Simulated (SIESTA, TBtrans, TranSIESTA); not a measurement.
# Transport through 2 layers of Al in Cu(100), on the host's in-plane sites (partly relaxed at zero bias, lead layers held), part 3 of 4

Aim: how much does the transmission of 2 layers of Al in Cu(100), on the host's in-plane sites (partly relaxed at zero bias, lead layers held) hang on the level of theory, and what does each level cost? The current runs along the third cell vector; the first and last atoms are layers of the leads.

SIESTA 5.4.2, TranSIESTA 5.4.2 and TBtrans 5.4.2; PBE, numerical atomic orbitals (DZP), PseudoDojo norm-conserving files converted to PSML; periodic bulk run (the session's first sound run).

So far, conductance (G₀): step 5 (T(E) at 0 V) 0.724. Also open channels of the lead: step 5 0.892.

In doubt: a PseudoDojo file used here is known to give poor structures and forces (steps 6, 7, 8, 9, 12), which bears on pressures, cells, forces and phonons.

### 6. Self-consistent junction, 0 V, case periodic cell

This step: PBE, numerical atomic orbitals (DZP), PseudoDojo norm-conserving files converted to PSML; periodic run of the junction (SIESTA 5.4.2).

Changed here: periodic cell. A periodic run needs no contour and no self-energies in its cycle; at zero bias it agrees with the open one where the leads screen well.

DEV.fdf reads:

```
SystemLabel DEV
NumberOfAtoms 14
NumberOfSpecies 2
%block ChemicalSpeciesLabel
  1 29 Cu
  2 13 Al
%endblock ChemicalSpeciesLabel
LatticeConstant 1.0 Ang
%block LatticeVectors
  2.573869 0.000000 0.000000
  0.000000 2.573869 0.000000
  0.000000 0.000000 26.816698
%endblock LatticeVectors
AtomicCoordinatesFormat Ang
%block AtomicCoordinatesAndAtomicSpecies
  0.000000 0.000000 0.910000 1
  1.286934 1.286934 2.730000 1
  0.000000 0.000000 4.550000 1
  1.286934 1.286934 6.370000 1
  0.000000 0.000000 8.191225 1
  1.286934 1.286934 10.138176 1
  0.000000 0.000000 12.102962 2
  1.286934 1.286934 14.713720 2
  0.000000 0.000000 16.678540 1
  1.286934 1.286934 18.625475 1
  0.000000 0.000000 20.446698 1
  1.286934 1.286934 22.266698 1
  0.000000 0.000000 24.086698 1
  1.286934 1.286934 25.906698 1
%endblock AtomicCoordinatesAndAtomicSpecies
XC.Functional GGA
XC.Authors PBE
PAO.BasisSize DZP
PAO.EnergyShift 0.01 Ry
PAO.SplitNorm 0.15
Mesh.Cutoff 300 Ry
ElectronicTemperature 300 K
Spin non-polarized
MaxSCFIterations 200
SCF.MustConverge true
SCF.DM.Tolerance 0.0001
SCF.H.Tolerance 0.001 eV
SCF.Mixer.Method Pulay
SCF.Mixer.Weight 0.05
SCF.Mixer.History 10
WriteMullikenPop 1
%block kgrid.MonkhorstPack
  10 0 0 0.0
  0 10 0 0.0
  0 0 2 0.0
%endblock kgrid.MonkhorstPack
%block TS.Elecs
  Left
  Right
%endblock TS.Elecs
%block TS.Elec.Left
  HS ELEC.TSHS
  DM-init bulk
  chemical-potential Left
  semi-inf-direction -A3
  electrode-position 1
  bulk true
  Eta 0.0001 eV
  Out-of-core true
  tbt.Out-of-core false
%endblock TS.Elec.Left
%block TS.Elec.Right
  HS ELEC.TSHS
  DM-init bulk
  chemical-potential Right
  semi-inf-direction +A3
  electrode-position end -1
  bulk true
  Eta 0.0001 eV
  Out-of-core true
  tbt.Out-of-core false
%endblock TS.Elec.Right
%block TS.ChemPots
  Left
  Right
%endblock TS.ChemPots
%block TS.ChemPot.Left
  mu V/2
  contour.eq
    begin
      C-Left
      T-Left
    end
%endblock TS.ChemPot.Left
%block TS.Contour.C-Left
  part circle
  from -130.0 eV + V/2 to -10 kT + V/2
  points 40
  method g-legendre
%endblock TS.Contour.C-Left
%block TS.Contour.T-Left
  part tail
  from prev to inf
  points 10
  method g-fermi
%endblock TS.Contour.T-Left
%block TS.ChemPot.Right
  mu -V/2
  contour.eq
    begin
      C-Right
      T-Right
    end
%endblock TS.ChemPot.Right
%block TS.Contour.C-Right
  part circle
  from -130.0 eV - V/2 to -10 kT - V/2
  points 40
  method g-legendre
%endblock TS.Contour.C-Right
%block TS.Contour.T-Right
  part tail
  from prev to inf
  points 10
  method g-fermi
%endblock TS.Contour.T-Right
TS.Elecs.Neglect.Principal true
TS.Contours.Eq.Pole 2.5 eV
%block TS.Contours.nEq
  neq
%endblock TS.Contours.nEq
%block TS.Contour.nEq.neq
  part line
  from -|V|/2 - 5 kT to |V|/2 + 5 kT
  delta 0.02 eV
  method mid-rule
%endblock TS.Contour.nEq.neq
Diag.ParallelOverK true
SaveElectrostaticPotential true
DM.UseSaveDM true
SolutionMethod diagon
TS.HS.Save true
```

Run with:

```
> OMP_NUM_THREADS=1 mpirun -n 4 siesta DEV.fdf > periodic.scf0.out
```

The log of the run:

```text
[...]
initatomlists: Number of atoms, orbitals, and projectors:     14   254   252
siesta: k-grid: Number of k-points = 116
Attempting to read DM from file... Failed...
InitMesh: MESH = 30 x 30 x 288 = 259200
[...]
iscf     Eharris(eV)        E_KS(eV)     FreeEng(eV)     dDmax    Ef(eV) dHmax(eV)
[...]
scf:   25   -62025.830953   -62025.830949   -62025.843364  0.000119 -1.692399  0.002818
   scf:   26   -62025.830953   -62025.830951   -62025.843365  0.000083 -1.692291  0.001556
   scf:   27   -62025.830955   -62025.830953   -62025.843365  0.000104 -1.692148  0.000825
   scf:   28   -62025.830954   -62025.830953   -62025.843365  0.000039 -1.692070  0.000201
[...]
SCF Convergence by DM+H criterion
max |DM_out - DM_in|         :     0.0000385335
max |H_out - H_in|      (eV) :     0.0002010384
SCF cycle converged after 28 iterations
siesta:         Total =  -62025.830953
siesta:         Fermi =      -1.692070
Job completed
```

Elapsed: 92 s, on 4 MPI ranks of Arm Neoverse V1, shared host; peak memory 0.93 GiB.

Counted from each run's Fermi level, the end layer's on-site energies lie 0.0077 eV from those of the bulk electrode, a small step on average.

### 7. Transmission at zero bias, case periodic cell

This step: PBE, numerical atomic orbitals (DZP), PseudoDojo norm-conserving files converted to PSML; Hamiltonian of the periodic cell between leads' self-energies (TBtrans 5.4.2).

TBT.fdf reads:

```
TS.Voltage 0 eV
TBT.HS DEV.TSHS
%block TBT.k
  20 0 0 0.0
  0 20 0 0.0
  0 0 1 0.0
%endblock TBT.k
%block TBT.Contour.line
  from -0.62 eV to 0.62 eV
  delta 0.04 eV
  method mid-rule
%endblock TBT.Contour.line
TBT.T.Bulk true
TBT.DOS.Gf true
TBT.T.Eig 0
TBT.Elecs.Eta 0.0001 eV
%include DEV.fdf
```

Run with:

```
> OMP_NUM_THREADS=1 mpirun -n 4 tbtrans TBT.fdf > periodic.tbt0.out
```

The log of the run:

```text
[set-up: chosen lines alone; mixer, timer, moment and ruler lines and repeats of a warning are left out throughout]
                           *  WELCOME TO TBtrans  *
reinit: Reading from file TBT.fdf
reinit: System Label: DEV
tbt: Number of transport k-points = 202
tbt: Electronic temperature (reference)             =  300.0000 K
tbt: No applied bias
tbt:           >> Electrodes <<
tbt: >> Left
tbt:   Chemical shift                               =    0.000000 eV
tbt:   Electronic temperature                       =  300.000000 K
[...]
tbt:   Chemical shift                               =    0.000000 eV
tbt:   Electronic temperature                       =  300.000000 K
tbt:   Electrode self-energy imaginary Eta          =  0.1000E-03 eV
ts:              >> TBtrans contour <<
 Left principal cell is perfect!
 Right principal cell is perfect!
Region (6): [A]-device
  [ 5 -- 10 ]
  [ 1 -- 4 ]
  [ 5 -- 8 ]
  [ 11 -- 14 ]
  [ 7 -- 10 ]
Region (3): [TRI] device region
tbt: [memory] sum of electrode and sparse: 5.600 MB
tbt: Estimated file size of DEV.TBT.nc: 6.151 MB
[...]
Currents (ensure entire Fermi function window):
Left -> Right, V [V] / I [A]:  0.00000     V /  0.00000     A
Left -> Right, V [V] / P [W]:  0.00000     V /  0.00000     W
```

The job ended after 91 s (4 MPI ranks; peak memory 0.19 GiB).

One spin. Table of transmission by energy, zero at the Fermi level:

```csv
energy (eV),transmission
-0.600,0.631
-0.520,0.644
-0.400,0.630
-0.320,0.673
-0.240,0.692
-0.120,0.711
-0.040,0.726
0.000,0.714
0.040,0.724
0.120,0.767
0.240,0.781
0.320,0.773
0.400,0.808
0.440,0.812
0.520,0.792
0.600,0.750
```

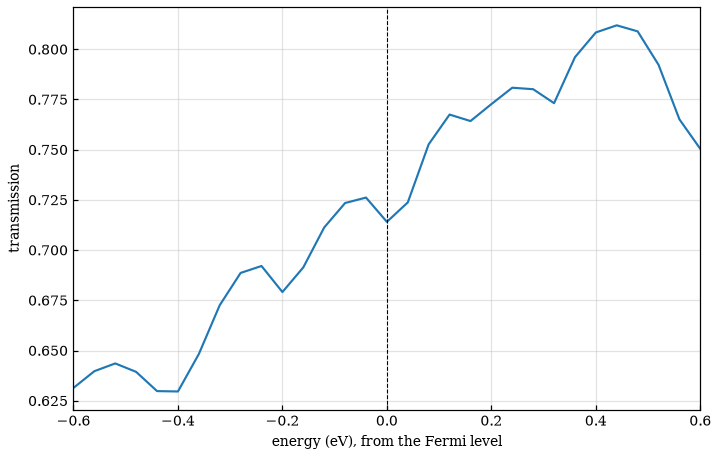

Transmission, plotted against energy.

The conductance is 0.724 G0, within 0.5 % of that of the case PBE, DZP. Per area that is a resistance of 0.00118 Ω µm², or 0.228 fΩ m² once the contact resistance of the lead's 0.8969 channels (thermal mean) is taken off.

### 8. The junction at zero bias, case basis SZP, periodic cell

This step: PBE, numerical atomic orbitals (SZP), PseudoDojo norm-conserving files converted to PSML; periodic run of the junction (SIESTA 5.4.2).

Changed here: basis SZP, periodic cell. A smaller basis is cheaper as a rule and a larger one more complete; the conductance shows what that is worth. The electrode was run again at this level first.

DEV.fdf: that of step 6 with these lines changed.

```diff
@@ -32,3 +32,3 @@
 XC.Authors PBE
-PAO.BasisSize DZP
+PAO.BasisSize SZP
 PAO.EnergyShift 0.01 Ry
```

Run with:

```
> OMP_NUM_THREADS=1 mpirun -n 4 siesta DEV.fdf > szp.scf0.out
```

The log of the run:

```text
[...]
initatomlists: Number of atoms, orbitals, and projectors:     14   174   252
siesta: k-grid: Number of k-points = 116
Attempting to read DM from file... Failed...
InitMesh: MESH = 30 x 30 x 288 = 259200
[...]
iscf     Eharris(eV)        E_KS(eV)     FreeEng(eV)     dDmax    Ef(eV) dHmax(eV)
[...]
scf:   24   -62021.392381   -62021.392378   -62021.405730  0.000038 -1.775127  0.001459
   scf:   25   -62021.392381   -62021.392380   -62021.405730  0.000029 -1.775310  0.001078
   scf:   26   -62021.392384   -62021.392382   -62021.405731  0.000031 -1.775352  0.001124
   scf:   27   -62021.392390   -62021.392386   -62021.405731  0.000072 -1.775227  0.000663
[...]
SCF Convergence by DM+H criterion
max |DM_out - DM_in|         :     0.0000724837
max |H_out - H_in|      (eV) :     0.0006633119
SCF cycle converged after 27 iterations
siesta:         Total =  -62021.392386
siesta:         Fermi =      -1.775227
Job completed
```

Wall time 45 s (4 MPI ranks); peak memory 0.85 GiB.

Counted from each run's Fermi level, the end layer's on-site energies lie 0.0052 eV from those of the bulk electrode, a small step on average. The largest force on an atom between the electrode layers is 0.43 eV/Å.

### 9. Transmission at zero bias, case basis SZP, periodic cell

This step: PBE, numerical atomic orbitals (SZP), PseudoDojo norm-conserving files converted to PSML; Hamiltonian of the periodic cell between leads' self-energies (TBtrans 5.4.2).

TBT.fdf is that of step 7.

Run with:

```
> OMP_NUM_THREADS=1 mpirun -n 4 tbtrans TBT.fdf > szp.tbt0.out
```

The log of the run:

```text
[set-up: chosen lines alone; mixer, timer, moment and ruler lines and repeats of a warning are left out throughout]
                           *  WELCOME TO TBtrans  *
reinit: Reading from file TBT.fdf
reinit: System Label: DEV
tbt: Number of transport k-points = 202
tbt: Electronic temperature (reference)             =  300.0000 K
tbt: No applied bias
tbt:           >> Electrodes <<
tbt: >> Left
tbt:   Chemical shift                               =    0.000000 eV
tbt:   Electronic temperature                       =  300.000000 K
[...]
tbt:   Chemical shift                               =    0.000000 eV
tbt:   Electronic temperature                       =  300.000000 K
tbt:   Electrode self-energy imaginary Eta          =  0.1000E-03 eV
ts:              >> TBtrans contour <<
 Left principal cell is perfect!
 Right principal cell is perfect!
Region (6): [A]-device
  [ 5 -- 10 ]
  [ 1 -- 4 ]
  [ 5 -- 8 ]
  [ 11 -- 14 ]
  [ 7 -- 10 ]
Region (3): [TRI] device region
tbt: [memory] sum of electrode and sparse: 3.554 MB
tbt: Estimated file size of DEV.TBT.nc: 4.240 MB
[...]
Currents (ensure entire Fermi function window):
Left -> Right, V [V] / I [A]:  0.00000     V /  0.00000     A
Left -> Right, V [V] / P [W]:  0.00000     V /  0.00000     W
```

Run time: 33 s. Hardware: 4 MPI ranks; peak memory 0.19 GiB.

One spin. Transmission against energy, zero at the Fermi level:

```csv
energy (eV),transmission
-0.600,0.655
-0.520,0.640
-0.440,0.638
-0.400,0.657
-0.320,0.693
-0.240,0.684
-0.160,0.720
-0.120,0.727
-0.040,0.723
0.000,0.736
0.040,0.754
0.120,0.766
0.160,0.777
0.200,0.784
0.240,0.783
0.320,0.796
0.400,0.815
0.440,0.818
0.520,0.783
0.600,0.733
```

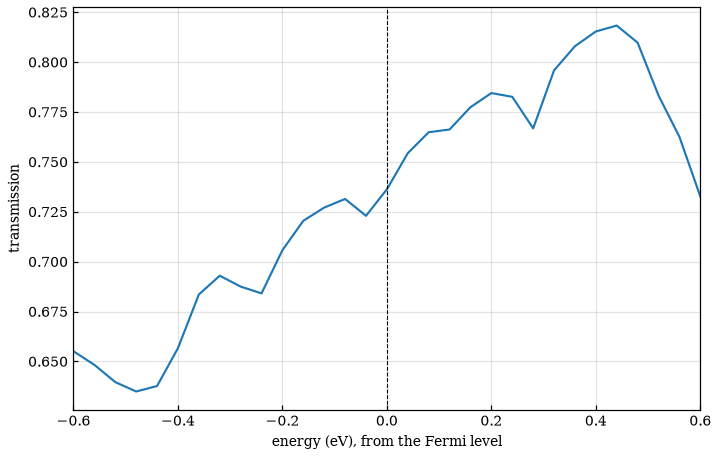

Transmission against energy.

The conductance is 0.740 G0, 2.2 % over that of the case PBE, DZP. Per area that is a resistance of 0.00116 Ω µm², or 0.213 fΩ m² once the contact resistance of the lead's 0.9071 channels (thermal mean) is taken off.

### 10. Self-consistent junction, 0 V, case functional LDA, periodic cell

This step: LDA, numerical atomic orbitals (DZP), PseudoDojo norm-conserving files converted to PSML; periodic run of the junction (SIESTA 5.4.2).

Changed here: functional LDA, periodic cell. The functional moves the levels of the channel against the Fermi level. The electrode was run again at this level first.

DEV.fdf: that of step 8 with these lines changed.

```diff
@@ -30,5 +30,5 @@
 %endblock AtomicCoordinatesAndAtomicSpecies
-XC.Functional GGA
-XC.Authors PBE
-PAO.BasisSize SZP
+XC.Functional LDA
+XC.Authors PW92
+PAO.BasisSize DZP
 PAO.EnergyShift 0.01 Ry
```

Run with:

```
> OMP_NUM_THREADS=1 mpirun -n 4 siesta DEV.fdf > lda.scf0.out
```

The log of the run:

```text
[...]
initatomlists: Number of atoms, orbitals, and projectors:     14   254   252
siesta: k-grid: Number of k-points = 116
Attempting to read DM from file... Failed...
InitMesh: MESH = 30 x 30 x 288 = 259200
[...]
iscf     Eharris(eV)        E_KS(eV)     FreeEng(eV)     dDmax    Ef(eV) dHmax(eV)
[...]
scf:   22   -61978.708054   -61978.708053   -61978.720987  0.000093 -2.072452  0.002256
   scf:   23   -61978.708055   -61978.708054   -61978.720987  0.000054 -2.072462  0.001828
   scf:   24   -61978.708061   -61978.708057   -61978.720988  0.000159 -2.072617  0.000973
   scf:   25   -61978.708059   -61978.708058   -61978.720988  0.000037 -2.072625  0.000646
[...]
SCF Convergence by DM+H criterion
max |DM_out - DM_in|         :     0.0000366462
max |H_out - H_in|      (eV) :     0.0006463393
SCF cycle converged after 25 iterations
siesta:         Total =  -61978.708058
siesta:         Fermi =      -2.072625
Job completed
```

The job ended after 81 s (4 MPI ranks; peak memory 0.93 GiB).

Counted from each run's Fermi level, the end layer's on-site energies lie 0.0053 eV from those of the bulk electrode, a small step on average.

### 11. Transmission at zero bias, case functional LDA, periodic cell

This step: LDA, numerical atomic orbitals (DZP), PseudoDojo norm-conserving files converted to PSML; Hamiltonian of the periodic cell between leads' self-energies (TBtrans 5.4.2).

TBT.fdf is that of step 9.

Run with:

```
> OMP_NUM_THREADS=1 mpirun -n 4 tbtrans TBT.fdf > lda.tbt0.out
```

The log of the run:

```text
[set-up: chosen lines alone; mixer, timer, moment and ruler lines and repeats of a warning are left out throughout]
                           *  WELCOME TO TBtrans  *
reinit: Reading from file TBT.fdf
reinit: System Label: DEV
tbt: Number of transport k-points = 202
tbt: Electronic temperature (reference)             =  300.0000 K
tbt: No applied bias
tbt:           >> Electrodes <<
tbt: >> Left
tbt:   Chemical shift                               =    0.000000 eV
tbt:   Electronic temperature                       =  300.000000 K
[...]
tbt:   Chemical shift                               =    0.000000 eV
tbt:   Electronic temperature                       =  300.000000 K
tbt:   Electrode self-energy imaginary Eta          =  0.1000E-03 eV
ts:              >> TBtrans contour <<
 Left principal cell is perfect!
 Right principal cell is perfect!
Region (6): [A]-device
  [ 5 -- 10 ]
  [ 1 -- 4 ]
  [ 5 -- 8 ]
  [ 11 -- 14 ]
  [ 7 -- 10 ]
Region (3): [TRI] device region
tbt: [memory] sum of electrode and sparse: 5.646 MB
tbt: Estimated file size of DEV.TBT.nc: 6.151 MB
[...]
Currents (ensure entire Fermi function window):
Left -> Right, V [V] / I [A]:  0.00000     V /  0.00000     A
Left -> Right, V [V] / P [W]:  0.00000     V /  0.00000     W
```

The job ended after 91 s (4 MPI ranks; peak memory 0.2 GiB).

One spin. The transmission by energy, zero at the Fermi level:

```csv
energy (eV),transmission
-0.600,0.653
-0.480,0.654
-0.320,0.692
-0.200,0.691
-0.080,0.741
-0.040,0.745
0.000,0.729
0.080,0.767
0.200,0.788
0.320,0.782
0.440,0.823
0.480,0.819
0.600,0.769
```

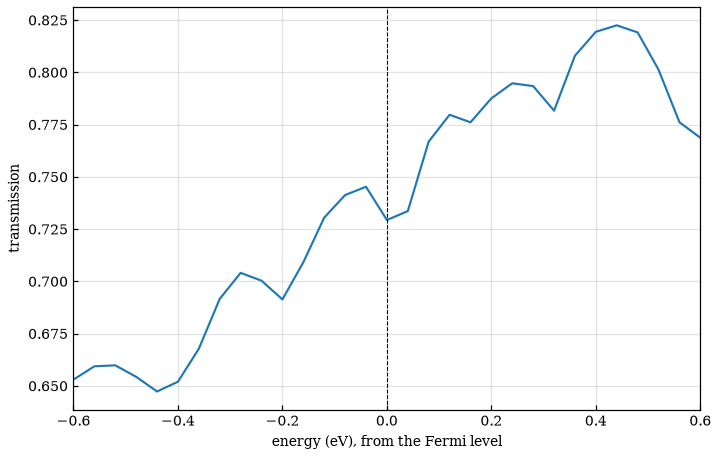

Transmission against energy.

The conductance is 0.739 G0, 2.1 % over that of the case PBE, DZP. Per area that is a resistance of 0.00116 Ω µm², or 0.205 fΩ m² once the contact resistance of the lead's 0.8971 channels (thermal mean) is taken off.

### 12. The junction at zero bias

This step: PBE, numerical atomic orbitals (DZP), PseudoDojo norm-conserving files converted to PSML; periodic run of the junction (SIESTA 5.4.2).

 The transverse mesh named in this case acts in the transmission step alone.

DEV.fdf: that of step 10 with these lines changed.

```diff
@@ -30,4 +30,4 @@
 %endblock AtomicCoordinatesAndAtomicSpecies
-XC.Functional LDA
-XC.Authors PW92
+XC.Functional GGA
+XC.Authors PBE
 PAO.BasisSize DZP
```

Run with:

```
> OMP_NUM_THREADS=1 mpirun -n 4 siesta DEV.fdf > dense.scf0.out
```

The log of the run:

```text
[...]
initatomlists: Number of atoms, orbitals, and projectors:     14   254   252
siesta: k-grid: Number of k-points = 116
Attempting to read DM from file... Failed...
InitMesh: MESH = 30 x 30 x 288 = 259200
[...]
iscf     Eharris(eV)        E_KS(eV)     FreeEng(eV)     dDmax    Ef(eV) dHmax(eV)
[...]
scf:   25   -62025.830953   -62025.830949   -62025.843364  0.000119 -1.692399  0.002818
   scf:   26   -62025.830953   -62025.830951   -62025.843365  0.000083 -1.692291  0.001556
   scf:   27   -62025.830955   -62025.830953   -62025.843365  0.000104 -1.692148  0.000825
   scf:   28   -62025.830954   -62025.830953   -62025.843365  0.000039 -1.692070  0.000201
[...]
SCF Convergence by DM+H criterion
max |DM_out - DM_in|         :     0.0000385335
max |H_out - H_in|      (eV) :     0.0002010384
SCF cycle converged after 28 iterations
siesta:         Total =  -62025.830953
siesta:         Fermi =      -1.692070
Job completed
```

It took 91 s on 4 MPI ranks; peak memory 0.93 GiB.

Counted from each run's Fermi level, the end layer's on-site energies lie 0.0077 eV from those of the bulk electrode, a small step on average.

(Continued in part 4 of 4.)

[Logs are printed without paths, hosts, clocks, repeated set-up lines and the standing remarks that a program may print on its own settings, such as how far it seeks lower states.]

[Hosts, paths, dates, database ids (printed as entryN), source tags and the programs' standing remarks are cut or masked in the printed files.]

[The hand estimate by Mott's formula is printed only where it lies within 25 % of the full integral.]
